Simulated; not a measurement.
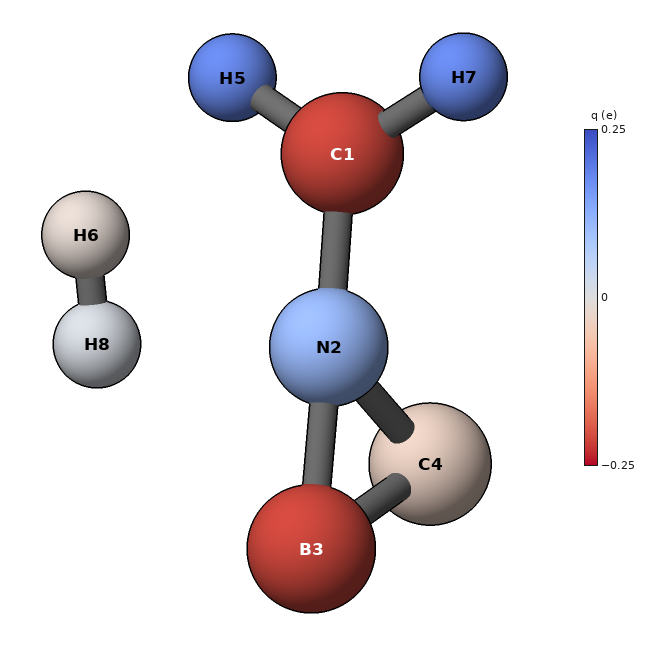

Atoms are coloured by their Mulliken charges. Computed geometry: PBE0-D4/def2-TZVP optimisation. No frequency run is at hand to confirm it as a minimum. Properties computed with RKS PBE0-D4/def2-TZVP.

**Which atom carries the highest charge (most positive or least negative)?**

H5, H7 (0.17 e).

**And the lowest?**

C1, B3 (−0.21 e).

List the Mulliken charges.

| atom | value (e) |
| --- | --- |
| C1 | −0.21 |
| N2 | 0.10 |
| B3 | −0.21 |
| C4 | −0.03 |
| H5 | 0.17 |
| H6 | −0.01 |
| H7 | 0.17 |
| H8 | 0.01 |

Mulliken values depend strongly on the basis set and can even reverse the polarity of a bond.

The PBE0-D4/def2-TZVP run behind this (8 atoms in its input) took 1.9 min of wall time on 2 threads of Intel Xeon at 2.5 GHz. The host was shared with other jobs. The program was a development build.
